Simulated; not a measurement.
```cif
data_structure
_symmetry_space_group_name_H-M 'P 1'
_symmetry_Int_Tables_number 1
_cell_length_a 3.2429
_cell_length_b 3.2429
_cell_length_c 18.9471
_cell_angle_alpha 90.000
_cell_angle_beta 90.000
_cell_angle_gamma 120.000
_cell_volume 172.56
loop_
_atom_site_label
_atom_site_type_symbol
_atom_site_fract_x
_atom_site_fract_y
_atom_site_fract_z
_atom_site_occupancy
Hf1 Hf 0.00000 0.00000 0.26250 1
O1 O 0.33333 0.66667 0.31388 1
O2 O 0.66667 0.33333 0.21111 1
H1 H 0.88889 0.11111 0.42735 1
```

A point of a scan over the structure, not its minimum; PAW files of the earlier set (soft_1); spin-polarised.

Computed with DFT PBE+D3(BJ), scalar-relativistic, plane waves, PAW.

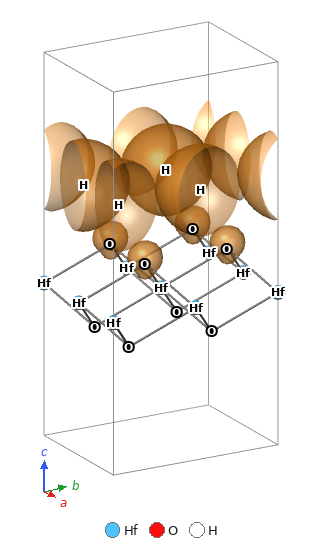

HfHO$_{2}$ (slab). Isosurface of the spin density at +0.02 e/Å³ (orange), seen slightly off an axis. Sticks mark near contacts.

**Describe the spin distribution.**

The spin density sits on H: +0.8 μB in one cell of 4 atoms: a single local moment. The cell of the calculation (4 atoms) carries 1.0 μB of net spin moment.

Time and hardware: the PBE+D3(BJ) single point behind this (4 atoms in its input) took 34 s of wall time on one thread of Arm Neoverse V2, with a peak memory of 0.45 GiB. The host was shared with other jobs. The program was a development build.
